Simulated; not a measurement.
# Run report: ThN, geometry relaxation

- system: ThN (4 atoms in the cell)
- method: DFT PBEsol, scalar-relativistic, plane waves, PAW, no spin polarisation

The structure was built on a prototype by a generator; it need not be a known phase. It belongs to a series of runs on one base structure; here: volume 24.871 Å³/atom. Figures and captions count atoms from 1; the log counts them from 0 in places.

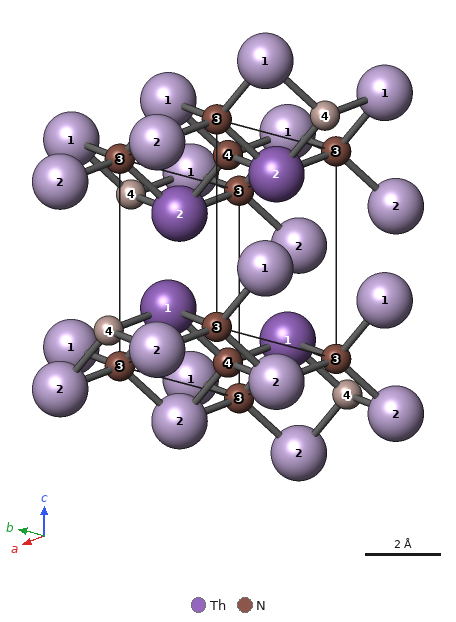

*The input geometry (ball-and-stick view of the cell of the calculation, seen at an oblique angle; neighbours outside the cell are drawn fainter; atoms are numbered from 1 in the order of the input).*

Near neighbours in the crystal (not all of them lie inside the picture): Th has 4 N at 2.33 Å; N has 4 Th at 2.33 Å.

The input:
```yaml
crystal:
  lattice:
    - [4.113106734, 0.0, 0.0]
    - [0.0, 4.113106734, 0.0]
    - [0.0, 0.0, 5.8805486498]
  atoms:
    - { symbol: Th, position: [0.5, 0.0, 0.1869776342] }
    - { symbol: Th, position: [0.0, 0.5, 0.8130223658] }
    - { symbol: "N", position: [0.0, 0.0, 0.0] }
    - { symbol: "N", position: [0.5, 0.5, 0.0] }
basis:
  ecutwfc: 420
  ecutrho_ratio: 4
kpoints:
  mp_grid: { grid: [8, 8, 6] }
hamiltonian:
  xc: pbesol
scf:
  occupations: { method: gaussian, width: 0.05 }
output:
  forces: true
  stress: true
  eigenvalues: true
relax:
  f_tol: 0.01
  max_steps: 40
  cell: { stress_tol: 0.1, fix: [volume] }
```

Launch command:
```bash
dft run input.yaml --threads 4 --pin off --max-ram 4096MiB --backend cpu --events-out ev --progress --plain --runs-dir out
```

Log:
```
Engine: dft, aarch64-unknown-linux-gnu
Pseudopotentials: kind: paw
Pseudopotential: Th, paw, valence charge 12, recommended cutoff 420 eV (normal), Th.paw
Pseudopotential: N, paw, valence charge 5, recommended cutoff 420 eV (normal), N.paw
Functional definition: PBEsol
  exchange = pbesol_x
  correlation = pbesol_c
Crystal: 4 atoms, lattice volume = 99.485 Å³
Basis set: ecut = 420 eV, 1923 PW (Γ), exchange–correlation on 60×60×80 points (8 copies of the dense FFT grid, shifted against one another)
Bands: 21, of which v1, the nominal top of the filled ones, is band 17 counted from 1 (16 counted from 0)
Symmetry: 16 space group operations
Space group: P4/nmm (ITA 129), of the structure as read, at distance tolerance 4.6e-5 Å
k-points: 60 of 384
Non-local potential: Th, projectors of the file, l = 0: 3, l = 1: 2, l = 2: 2, l = 3: 3
Non-local potential: N, projectors of the file, l = 0: 2, l = 1: 2, l = 2: 1
PAW form: soft (Blöchl's): semilocal exchange-correlation on the pseudo side does not see the compensation charge
PAW frozen core: Th, regenerated for the run's functional, and the local potential with it (the file was generated under x = pbe(κ = 0.804, μ = 0.2195149727645171), c = pbe(β = 0.06672455060314922))
PAW frozen core: N, regenerated for the run's functional, and the local potential with it (the file was generated under x = pbe(κ = 0.804, μ = 0.2195149727645171), c = pbe(β = 0.06672455060314922))
PAW one-centre angular grid: Th, 590 points (default); XC on 64 Gauss nodes
PAW one-centre angular grid: N, 110 points (default); XC on 64 Gauss nodes
Initial density: superposition of atomic densities (neutral atoms: chi_scale 0, normalization atom), corrected by the library's trained network
Initial wavefunctions: pseudopotential atomic-orbital guess
Functional: x = pbesol(κ = 0.804, μ = 0.12345679012345678), c = pbesol(β = 0.046)
SCF iter   1: F=—  HF=-26874.777682 eV  |F-HF|=—  |Δ(HF+E_count)|=         —  Δρ=7.52e-3  dr2=4.89e-2  ethr=1.77e-3  ⟨swp⟩=5.9  Hψ=6341  notcnv=0
preconditioner: auto → Kerker (q_TF=auto, 2.281 Å⁻¹)  [metal: Δε(μ)=0.003 eV  Ē_g=11.536 eV  σ=0.050 eV  W_gap=0.03  n_scr=20 (ndim 8)  ℏωp=20.4 eV  f_vac=0.000  D(μ)=5.23/eV (n_scr^D=48)]
SCF iter   2: F=—  HF=-26874.772701 eV  |F-HF|=—  |Δ(HF+E_count)|=   4.98e-3  Δρ=2.72e-3  dr2=7.04e-3  ethr=1.44e-4  ⟨swp⟩=2.5  Hψ=2535  notcnv=0  defer=1
SCF iter   3: F=—  HF=-26874.773233 eV  |F-HF|=—  |Δ(HF+E_count)|=   5.32e-4  Δρ=1.59e-3  dr2=2.77e-3  ethr=2.07e-5  ⟨swp⟩=2.4  Hψ=1691  notcnv=0  defer=1
SCF iter   4: F=—  HF=-26874.773584 eV  |F-HF|=—  |Δ(HF+E_count)|=   3.52e-4  Δρ=3.28e-4  dr2=1.36e-4  ethr=8.15e-6  ⟨swp⟩=2.1  Hψ=2051  notcnv=0  defer=1
SCF iter   5: F=—  HF=-26874.773604 eV  |F-HF|=—  |Δ(HF+E_count)|=   1.94e-5  Δρ=6.22e-5  dr2=5.11e-6  ethr=4.01e-7  ⟨swp⟩=2.4  Hψ=1950  notcnv=0  defer=1
SCF iter   6: F=—  HF=-26874.773653 eV  |F-HF|=—  |Δ(HF+E_count)|=   4.93e-5  Δρ=1.65e-5  dr2=4.37e-7  ethr=1.50e-8  ⟨swp⟩=2.6  Hψ=2041  notcnv=0  defer=1
SCF iter   7: F=-26874.773653 eV  HF=-26874.773653 eV  |F-HF|=4.90e-9  |Δ(HF+E_count)|=   7.30e-8  Δρ=5.33e-6  dr2=4.27e-8  ethr=2.94e-10  ⟨swp⟩=9.0  Hψ=6313  notcnv=0
SCF 1 converged in 7 iterations: F = -26874.773653 eV  dr2 = 4.27e-8
  greatest PAW one-centre occupation: 0.980 electrons in one spin orbital (limit 2), on the Th atom at site 1 (counted from 0), in its partial waves of l = 0
relax step   1: F+E_penalty+E_count = -26874.77365298 eV  Δ(F+E_penalty+E_count) = +0.000e0 eV  max|allowed force component| = 4.321e-2 eV/Å  Δτ_max = 0.0000 Å  P = -0.133 GPa  Ω = 99.485 Å³  fix = [volume]  reactions: volume -0.133 GPa  (7 SCF iters, dr2 threshold 1.00e-7 eV, accepted)
Initial density: handed on by an earlier stage of this run
Initial wavefunctions: those handed on with the density
iter 1 solved again at ethr=2.60e-6 eV; its pass at ethr=3.10e-3 eV (dr2=8.85e-4 eV) is discarded
SCF iter   1: F=—  HF=-26874.773158 eV  |F-HF|=—  |Δ(HF+E_count)|=         —  Δρ=8.96e-4  dr2=8.50e-4  ethr=2.60e-6  ⟨swp⟩=2.0  Hψ=8349  notcnv=0
preconditioner: auto → Kerker (q_TF=auto, 2.281 Å⁻¹)  [metal: Δε(μ)=0.011 eV  Ē_g=11.602 eV  σ=0.050 eV  W_gap=0.12  n_scr=20 (ndim 8)  ℏωp=20.4 eV  f_vac=0.000  D(μ)=5.15/eV (n_scr^D=48)]
SCF iter   2: F=—  HF=-26874.773001 eV  |F-HF|=—  |Δ(HF+E_count)|=   1.57e-4  Δρ=3.14e-4  dr2=9.41e-5  ethr=2.50e-6  ⟨swp⟩=2.0  Hψ=1692  notcnv=0
SCF iter   3: F=—  HF=-26874.773031 eV  |F-HF|=—  |Δ(HF+E_count)|=   3.01e-5  Δρ=1.51e-4  dr2=3.23e-5  ethr=2.77e-7  ⟨swp⟩=2.8  Hψ=2090  notcnv=0
SCF iter   4: F=—  HF=-26874.773024 eV  |F-HF|=—  |Δ(HF+E_count)|=   6.96e-6  Δρ=2.67e-5  dr2=1.85e-6  ethr=9.49e-8  ⟨swp⟩=2.7  Hψ=2113  notcnv=0
SCF iter   5: F=—  HF=-26874.773023 eV  |F-HF|=—  |Δ(HF+E_count)|=   4.27e-7  Δρ=7.77e-6  dr2=1.67e-7  ethr=5.45e-9  ⟨swp⟩=2.9  Hψ=2155  notcnv=0
SCF iter   6: F=-26874.773023 eV  HF=-26874.773023 eV  |F-HF|=3.28e-9  |Δ(HF+E_count)|=   3.22e-8  Δρ=2.30e-6  dr2=9.65e-9  ethr=3.43e-10  ⟨swp⟩=7.3  Hψ=6211  notcnv=0
SCF 2 converged in 6 iterations: F = -26874.773023 eV  dr2 = 9.65e-9
relax step   2: F+E_penalty+E_count = -26874.77302320 eV  Δ(F+E_penalty+E_count) = +6.298e-4 eV  max|allowed force component| = 1.296e-1 eV/Å  Δτ_max = 0.0073 Å  P = +0.378 GPa  Ω = 99.485 Å³  fix = [volume]  (6 SCF iters, dr2 threshold 1.17e-7 eV, rejected (line search))
iter 1 solved again at ethr=1.54e-6 eV; its pass at ethr=3.10e-3 eV (dr2=5.23e-4 eV) is discarded
SCF iter   1: F=—  HF=-26874.773790 eV  |F-HF|=—  |Δ(HF+E_count)|=         —  Δρ=6.77e-4  dr2=4.96e-4  ethr=1.54e-6  ⟨swp⟩=1.9  Hψ=8244  notcnv=0
preconditioner: auto → Kerker (q_TF=auto, 2.281 Å⁻¹)  [metal: Δε(μ)=0.008 eV  Ē_g=11.585 eV  σ=0.050 eV  W_gap=0.10  n_scr=20 (ndim 8)  ℏωp=20.4 eV  f_vac=0.000  D(μ)=5.28/eV (n_scr^D=48)]
SCF iter   2: F=—  HF=-26874.773700 eV  |F-HF|=—  |Δ(HF+E_count)|=   9.05e-5  Δρ=2.39e-4  dr2=5.67e-5  ethr=1.46e-6  ⟨swp⟩=2.0  Hψ=1674  notcnv=0
SCF iter   3: F=—  HF=-26874.773739 eV  |F-HF|=—  |Δ(HF+E_count)|=   3.92e-5  Δρ=1.14e-4  dr2=1.98e-5  ethr=1.67e-7  ⟨swp⟩=2.7  Hψ=2088  notcnv=0
SCF iter   4: F=—  HF=-26874.773735 eV  |F-HF|=—  |Δ(HF+E_count)|=   3.62e-6  Δρ=2.11e-5  dr2=1.24e-6  ethr=5.82e-8  ⟨swp⟩=2.7  Hψ=2093  notcnv=0
SCF iter   5: F=—  HF=-26874.773735 eV  |F-HF|=—  |Δ(HF+E_count)|=   1.73e-8  Δρ=6.22e-6  dr2=1.04e-7  ethr=3.66e-9  ⟨swp⟩=2.8  Hψ=2142  notcnv=0
SCF iter   6: F=—  HF=-26874.773735 eV  |F-HF|=—  |Δ(HF+E_count)|=   2.00e-8  Δρ=1.71e-6  dr2=5.84e-9  ethr=3.06e-10  ⟨swp⟩=2.5  Hψ=1823  notcnv=0
SCF iter   7: F=—  HF=-26874.773735 eV  |F-HF|=—  |Δ(HF+E_count)|=  3.93e-10  Δρ=5.10e-7  dr2=3.48e-10  ethr=1.72e-11  ⟨swp⟩=2.5  Hψ=2045  notcnv=0
SCF iter   8: F=-26874.773735 eV  HF=-26874.773735 eV  |F-HF|=7.28e-12  |Δ(HF+E_count)|=  9.46e-11  Δρ=9.70e-8  dr2=1.25e-11  ethr=1.00e-12  ⟨swp⟩=5.7  Hψ=5437  notcnv=0
SCF 3 converged in 8 iterations: F = -26874.773735 eV  dr2 = 1.25e-11
relax step   3: F+E_penalty+E_count = -26874.77373512 eV  Δ(F+E_penalty+E_count) = -8.214e-5 eV  max|allowed force component| = 8.810e-5 eV/Å  Δτ_max = 0.0018 Å  P = -0.002 GPa  Ω = 99.485 Å³  energy of the carried Pulay correction = +4.321e-17 eV  fix = [volume]  reactions: volume -0.002 GPa  (8 SCF iters, accepted)
Initial wavefunctions: pseudopotential atomic-orbital guess (no wavefunctions were taken with the density)
iter 1 solved again at ethr=1.38e-7 eV; its pass at ethr=3.10e-3 eV (dr2=4.71e-5 eV) is discarded
SCF iter   1: F=—  HF=-26874.773690 eV  |F-HF|=—  |Δ(HF+E_count)|=         —  Δρ=8.13e-7  dr2=1.89e-10  ethr=1.38e-7  ⟨swp⟩=4.0  Hψ=10556  notcnv=0
eigensolver tolerance schedule: the retry pair's looser diagonalisation over-reported the residual by 249462.38 of it (diagonalisation noise at an unbounded share of the residual, at the tolerance the schedule requests for it); recorded, not acted on — ethr = c·dr2/N_el stays at c = 1.0e-1
preconditioner: auto → Kerker (q_TF=auto, 2.281 Å⁻¹)  [metal: Δε(μ)=0.010 eV  Ē_g=11.590 eV  σ=0.050 eV  W_gap=0.11  n_scr=20 (ndim 8)  ℏωp=20.4 eV  f_vac=0.000  D(μ)=5.28/eV (n_scr^D=48)]
SCF iter   2: F=—  HF=-26874.773739 eV  |F-HF|=—  |Δ(HF+E_count)|=   4.87e-5  Δρ=3.57e-7  dr2=6.37e-11  ethr=1.00e-12  ⟨swp⟩=8.2  Hψ=8981  notcnv=0
SCF iter   3: F=-26874.773739 eV  HF=-26874.773739 eV  |F-HF|=2.18e-11  |Δ(HF+E_count)|=  1.82e-11  Δρ=2.33e-7  dr2=1.92e-11  ethr=1.00e-12  ⟨swp⟩=3.0  Hψ=3957  notcnv=0
SCF 4 converged in 3 iterations: F = -26874.773739 eV  dr2 = 1.92e-11
relax step   4: F+E_penalty+E_count = -26874.77373912 eV  Δ(F+E_penalty+E_count) = -3.996e-6 eV  max|allowed force component| = 9.002e-5 eV/Å  Δτ_max = 0.0000 Å  P = -0.002 GPa  Ω = 99.485 Å³  fix = [volume]  reactions: volume -0.002 GPa  stress off target by 5.82e-3 GPa on what of the cell is left free  SCF on the basis re-selected at this cell (its energy is not comparable with the rows above)  (3 SCF iters)
```

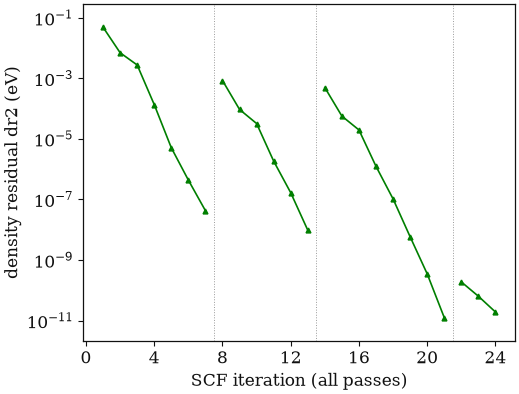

*Convergence of the self-consistent field: density residual dr2 against the SCF iteration. The dotted lines part the SCF passes of the relaxation: geometry steps, rejected trials and re-solves on a re-selected basis.*

The passes take 7, 6, 8 and 3 iterations.

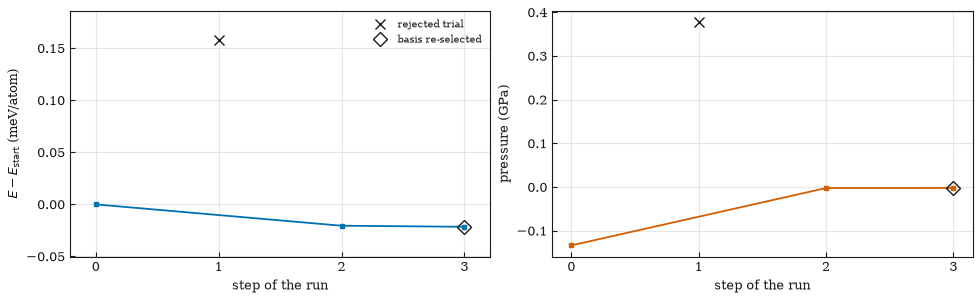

*Progress of the relaxation, step by step (the first geometry is step 0 here and step 1 in the log).*

The energy falls by next to nothing (0.0 meV per atom) in 2 geometry steps. Largest force component: 0.043 eV/Å at the start, under 0.0001 eV/Å at the end. The pressure goes from −0.13 to 0.00 GPa. The line search rejected the trial step at point 1 (counted from 0) and went back. The atoms keep their places relative to the cell (all moves are under 0.005 Å). The space group stays P4/nmm (No. 129). A last SCF at the same geometry on a re-selected plane-wave basis shifts the energy by next to nothing (0.0 meV per atom). (Atoms are counted from 1 in the order of the input.)

```
basis re-selected at this cell: Δ(F+E_penalty+E_count) = -3.996e-6 eV, ΔP = +0.000 GPa vs the last step (what re-selecting the basis moved, of the pressure what is left beyond the Pulay correction that the steps carried, after the strain that the cell walked since its last selection, with what the two solves' SCF thresholds leave and, on support functions, any second-order correction that the steps lacked; it is no measure of the basis error at this ecutwfc). This SCF's stress stands 5.82e-3 GPa from its target on what of the cell is left free (relax.cell.stress_tol is 1.00e-1 GPa) and its largest allowed force component is 9.00e-5 eV/Å (relax.f_tol is 1.00e-2 eV/Å): within both
SCF converged after 3 iterations
Free energy (F): -26874.773739 eV
Harris-Foulkes:  -26874.773739 eV  (|F-HF|=2.18e-11)
Internal energy: -26874.767143 eV  (E = F + TS)
E sigma→0 (E₀):  -26874.770441 eV
Entropy (-TS):   -0.006597 eV (-1.649 meV/atom)
Fermi energy:    10.810429 eV
--- Per-component energies (eV) ---
  E_band       = -97.967995
  E_kinetic    = 714.568567
  E_local      = -1950.252706  (includes V_loc(G=0)·N_el)
  E_nonlocal   = 412.389482
  E_hartree    = 683.262244
  E_xc         = -891.575768
  E_vxc        = -508.117286  (∫ρ·V_xc dr)
  E_paw        = -23992.450069  (= ΣΔE_a)
  E_vpaw       = -133.080762  (= ΣTr[D̂ρ^β])
  E_aug_tail   = 0.000184  (compensation charges beyond the density's cutoff)
  E_ewald      = -1851.039931
  E_core_change = 0.330855  (= ΣΔE_core)
  E_smearing   = -0.006597  (= −TS)
  E_closure    = 0.000000  (closes the sum)
  Σ components = -26874.773739   (vs F -26874.773739, Δ=0.00e0)
--- Forces (eV/Å), atoms counted from 1 ---
  atom   1  Th     0.00000000     0.00000000    -0.00009002
  atom   2  Th     0.00000000     0.00000000     0.00009002
  atom   3  N      0.00000000     0.00000000     0.00000000
  atom   4  N      0.00000000     0.00000000     0.00000000
  max |Σ_I F_I| component: 5.55e-17 eV/Å
--- Stress (GPa, compression-positive) ---
       -0.004792       0.000000       0.000000
        0.000000      -0.004792       0.000000
        0.000000       0.000000       0.003937
  P = ⅓ Tr σ = -0.0019 GPa (-0.019 kbar)
--- Band table (eV; the first three rows and the last of 60) ---
  k-point 0: bands = ["-28.5813", "-28.4150", "-8.0905", "-7.0081", "-7.0081", "-6.2067", "-6.2067", "-6.1644", "-3.4809", "-1.7889", "5.5443", "6.4438", "6.9455", "6.9455", "8.0548", "8.0548", "9.0712", "11.9492", "12.1129", "12.6087", "13.0335"]
  k-point 1: bands = ["-28.5804", "-28.4159", "-8.0777", "-7.0033", "-7.0033", "-6.2126", "-6.2126", "-6.1974", "-3.4805", "-1.7538", "5.5438", "6.4250", "6.9656", "6.9656", "8.0344", "8.0344", "9.1932", "12.0638", "12.1127", "12.2690", "13.0175"]
  k-point 2: bands = ["-28.5786", "-28.4177", "-8.0510", "-6.9935", "-6.9935", "-6.2636", "-6.2245", "-6.2245", "-3.4797", "-1.6844", "5.5412", "6.3884", "7.0085", "7.0085", "7.9908", "7.9908", "9.5261", "11.6280", "12.1124", "12.3530", "12.9830"]
  k-point 59: bands = ["-28.4581", "-28.4581", "-8.7093", "-8.7093", "-6.7120", "-6.7120", "-6.5508", "-6.5508", "-0.3776", "-0.3776", "6.3462", "6.3462", "7.6142", "7.6142", "8.5156", "8.5156", "11.1247", "11.1247", "11.3149", "11.3149", "12.5586"]
--- Relaxed structure (3 steps of the walk, 2 accepted, 1 SCFs on fresh bases) ---
  F+E_penalty+E_count = -26874.77373912 eV   max|allowed force component| = 9.002e-5 eV/Å   (the final SCF, on the basis selected at the relaxed cell)
  cell:  # Å, volume = 99.4850 Å³
    - [4.112654889138012, 0.0, 0.0]
    - [0.0, 4.112654889138012, 0.0]
    - [0.0, 0.0, 5.88184087670851]
  atoms:
    - { symbol: Th, position: [0.49999999999999994, 0.0, 0.18667090509958276] }
    - { symbol: Th, position: [4.286884927293578e-39, 0.49999999999999994, 0.8133290949004172] }
    - { symbol: N, position: [-4.286884927293578e-39, 0.0, 9.218546066465781e-21] }
    - { symbol: N, position: [0.49999999999999994, 0.49999999999999994, 9.218546066466043e-21] }
```

Trajectory as extended XYZ (Å, eV, eV/Å), 4 frames, from step=1 to step=4:
```
4
Lattice="4.1131 0.0000 0.0000 0.0000 4.1131 0.0000 0.0000 0.0000 5.8805" Properties=species:S:1:pos:R:3:forces:R:3 step=1 energy=-26874.77365 pressure_GPa=-0.13
Th    2.0566    0.0000    1.0995    0.0000   0.0000  -0.0432
Th    0.0000    2.0566    4.7810    0.0000   0.0000   0.0432
N     0.0000    0.0000    0.0000    0.0000   0.0000   0.0000
N     2.0566    2.0566    0.0000    0.0000   0.0000   0.0000
4
Lattice="4.1125 0.0000 0.0000 0.0000 4.1125 0.0000 0.0000 0.0000 5.8823" Properties=species:S:1:pos:R:3:forces:R:3 step=2 energy=-26874.77302 pressure_GPa=0.38 accepted=F
Th    2.0563    0.0000    1.0926    0.0000   0.0000   0.1296
Th    0.0000    2.0563    4.7897    0.0000   0.0000  -0.1296
N     0.0000    0.0000    0.0000    0.0000   0.0000   0.0000
N     2.0563    2.0563    0.0000    0.0000   0.0000   0.0000
4
Lattice="4.1127 0.0000 0.0000 0.0000 4.1127 0.0000 0.0000 0.0000 5.8818" Properties=species:S:1:pos:R:3:forces:R:3 step=3 energy=-26874.77373 pressure_GPa=-0.00
Th    2.0563    0.0000    1.0980    0.0000   0.0000  -0.0001
Th    0.0000    2.0563    4.7839    0.0000   0.0000   0.0001
N     0.0000    0.0000    0.0000    0.0000   0.0000   0.0000
N     2.0563    2.0563    0.0000    0.0000   0.0000   0.0000
4
Lattice="4.1127 0.0000 0.0000 0.0000 4.1127 0.0000 0.0000 0.0000 5.8818" Properties=species:S:1:pos:R:3:forces:R:3 step=4 energy=-26874.77374 pressure_GPa=-0.00
Th    2.0563    0.0000    1.0980    0.0000   0.0000  -0.0001
Th    0.0000    2.0563    4.7839    0.0000   0.0000   0.0001
N     0.0000    0.0000    0.0000    0.0000   0.0000   0.0000
N     2.0563    2.0563    0.0000    0.0000   0.0000   0.0000
```

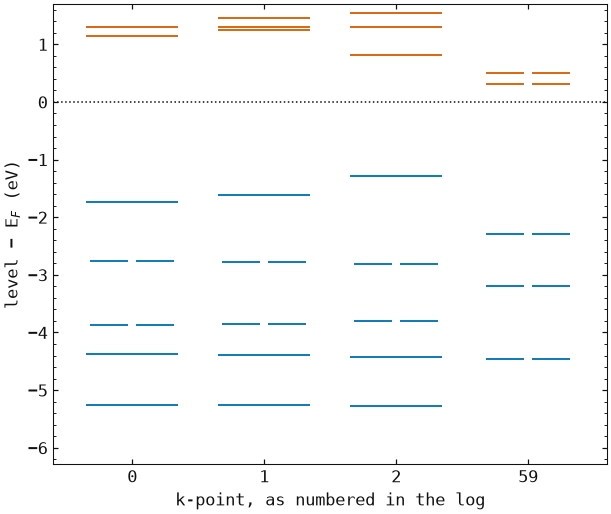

*Kohn–Sham levels near the Fermi level (dotted) at the few k-points that the log prints; levels within 0.02 eV of each other stand side by side.*

The system is metallic on the full mesh.

Key numbers:

| quantity | value |
| --- | --- |
| outcome | converged |
| space group (tolerance 0.01 Å) | P4/nmm (129) |
| electrons treated | 34 |
| free energy | −26874.7737 eV |
| Fermi energy | 10.810 eV |
| gap on the k-point mesh | none (metallic) |
| pressure | 0.00 GPa |
| final volume | 99.49 Å³ |
| largest force (length of the vector) at the end | under 0.001 eV/Å |
| final cell | a = 4.113 Å, b = 4.113 Å, c = 5.882 Å, α = 90.00°, β = 90.00°, γ = 90.00° |
| hardware | 4 threads of Arm Neoverse V1, 112 GiB of memory available, shared host |
| wall time | 13 s (CPU time 46 s) |
| peak memory | 0.48 GiB |

Notes:

Spin–orbit coupling is left out, which matters for Th.
